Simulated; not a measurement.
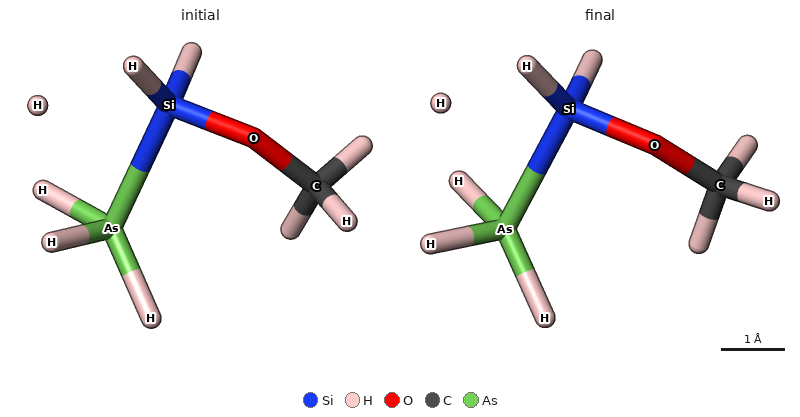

The structure of CH$_{9}$AsOSi before (left) and after (right) a constrained relaxation, at one scale.

Style: stick. Shown at a tilt.

The reaction that was planned forms Si1–As8, H2–H7 and breaks Si1–H2, H7–As8 (atoms numbered from 1 in input order).

Level of theory: RKS PBE0-D4/def2-SVP.

Input file:
```yaml
crystal:
  periodic: [false, false, false]
  atoms:
    - {symbol: Si, position_ang: [0.618800, -0.264100, 0.913800]}
    - {symbol: H, position_ang: [2.420000, -1.343700, -0.132000]}
    - {symbol: O, position_ang: [-0.653700, 0.734600, 1.153700]}
    - {symbol: C, position_ang: [-1.917700, 0.606500, 0.583000]}
    - {symbol: H, position_ang: [0.275800, -1.626200, 1.336400]}
    - {symbol: H, position_ang: [1.555000, 0.510300, 1.715300]}
    - {symbol: H, position_ang: [1.859600, -1.379900, -1.540100]}
    - {symbol: As, position_ang: [0.827600, -0.282400, -1.415700]}
    - {symbol: H, position_ang: [-2.544700, -0.049900, 1.192500]}
    - {symbol: H, position_ang: [-2.378700, 1.594100, 0.529100]}
    - {symbol: H, position_ang: [-1.851500, 0.183500, -0.432000]}
    - {symbol: H, position_ang: [1.889600, 0.733200, -1.511000]}
    - {symbol: H, position_ang: [-0.100100, 0.584000, -2.393100]}
basis:
  gaussian: {orbitals: def2-SVP}
hamiltonian: {xc: pbe0, dispersion: d4}
relax: {f_tol: 0.04, max_steps: 150, escape_saddle: false, constraints: [{distance: [0, 7]}, {distance: [1, 6]}, {distance: [0, 1]}, {distance: [6, 7]}]}
```

Launched with:
```bash
dft run in.yaml --threads 8 --pin off --events-out ev --progress --plain --max-ram 19148MiB
```

Describe what moved and what it gained.

The energy falls by 21.0 kJ/mol in 12 accepted moves (13 points after the start). Largest force component left free by the constraints: 1 eV/Å at the start, 0.019 eV/Å at the end. The line search rejected the trial step at point 3 of the run, counted from 0. H10 moves most after the best rigid fit: 0.49 Å. By element the largest moves are H 0.49 Å, O 0.16 Å, As 0.14 Å, Si 0.13 Å, C 0.06 Å. Near-neighbour distances that change, for instance: Si1–O3 1.635 → 1.678 Å, As8–H12 1.473 → 1.501 Å, As8–H13 1.602 → 1.575 Å, Si1–H6 1.456 → 1.480 Å. Among the angles between lasting bonds that change: Si1–As8–H12 97.1° → 105.8°, H12–As8–H13 90.3° → 97.3°, O3–Si1–H6 95.4° → 101.6°. Among other motions, groups turn about O3–C4 by about 30°.

Timing: a run of the PBE0-D4/def2-SVP calculation behind this (13 atoms in its input) took 19 s (wall time) on 8 threads of Arm Neoverse V1. The host was shared, and the program was a development build.
